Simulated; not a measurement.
**CH₆BO₂···Cl: density, localisation and related maps**

```xyz
11

B    -0.4066    0.3734    0.1850
Cl    1.1380    1.7278   -0.8876
O    -1.4982    0.4430   -0.6298
O    -0.4343    0.6839    1.5046
H     0.9300    0.1534   -0.3887
C     0.6083   -1.0658   -0.0150
H    -1.2871    0.5751   -1.5565
H    -1.0600    1.3879    1.6944
H     0.6960   -1.5128   -1.0036
H    -0.2001   -1.5738    0.5194
H     1.5140   -1.1920    0.5776
```

A transition-state structure; geometry: PBE0-D4/def2-TZVP.

Method: RKS PBE0-D4/def2-TZVPP.

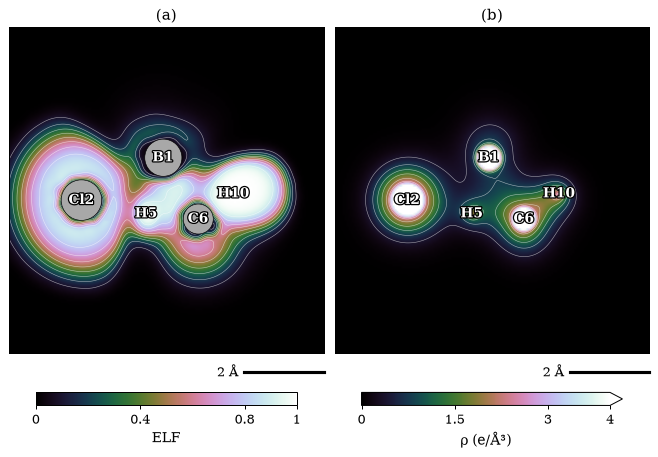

Figure 1. (a) electron localisation function; (b) total electron density on the plane of atoms B1, C6 and H5. Grey discs cover the atomic cores in the ELF map.

Q: What does the map show?

A: The plane passes through B, Cl, H and C nuclei.
Cl2···H5 (1.66 Å): the density falls to about 0.67 e/Å³ on the way; the ELF climbs to about 0.90 towards the hydrogen, as it does in any bond to H.
C–B (1.77 Å): the density is about 0.9 e/Å³ at the midpoint, with its minimum of 0.78 e/Å³ about 1.2 Å from C; the ELF peaks at about 0.90 between the atoms (a covalent bond).
C–H (1.09 Å): ρ at the midpoint is about 1.9 e/Å³; the ELF climbs to about 1 towards the hydrogen (an ordinary covalent bond to hydrogen).
Cl–H (1.66 Å): ρ is about 1.1 e/Å³ halfway; the ELF climbs to about 0.90 towards the hydrogen.

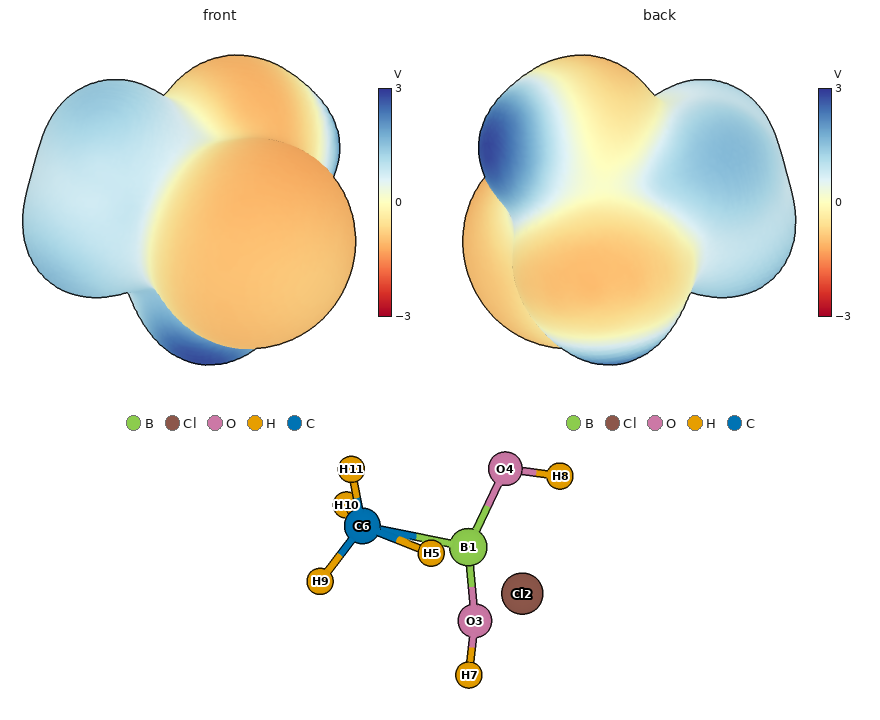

Figure 2. The electrostatic potential painted on the density surface at 0.002 e/bohr³, seen from the front and from behind; red is negative and blue positive. The bare structure is drawn below in the same view.

Q: Which sites attract a positive test charge, and which a negative one?

A: A positive charge is drawn to the negative regions and a negative charge to the positive ones. The most negative region (about −1.2 V) lies over Cl2, the most positive (about +2.7 V) over H7 and H8.

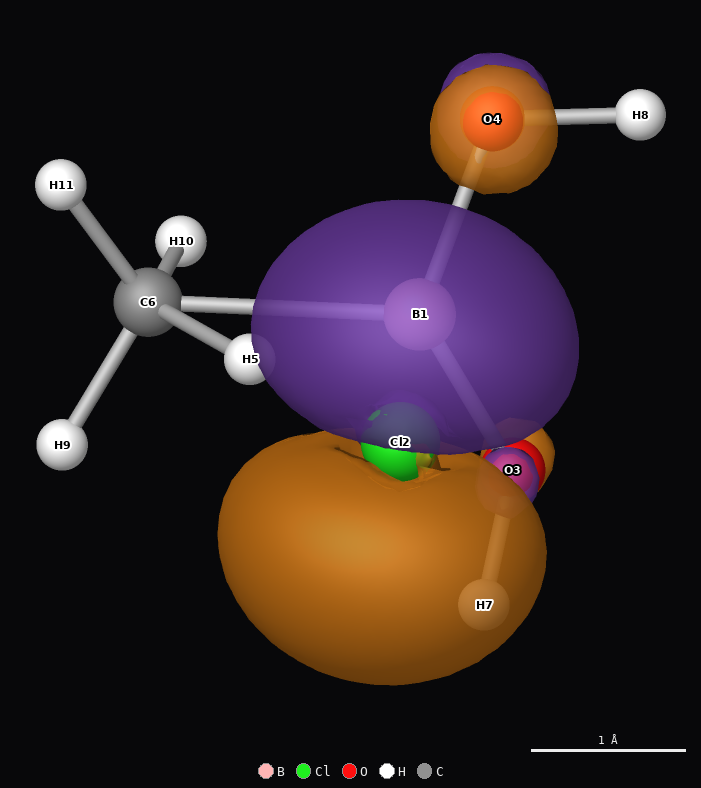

Figure 3. The HOMO at ±0.15 Å⁻³ᐟ² (orange and purple are the two phases), seen at a tilt.

Q: Describe this orbital and give its energy.

A: By Hirshfeld shares it lies mainly on Cl2 (about 90 %); largely a lone pair of Cl2. Its energy is −8.19 eV.

Cost: the PBE0-D4/def2-TZVPP run behind this (11 atoms in its input) took 1.9 s of wall time on 8 threads of Arm Neoverse V1. The command was `dft run in.yaml --threads 8 --pin off --events-out ev --progress --plain --max-ram 19148MiB`. The host was shared, so the time is rough. The program was a development build.
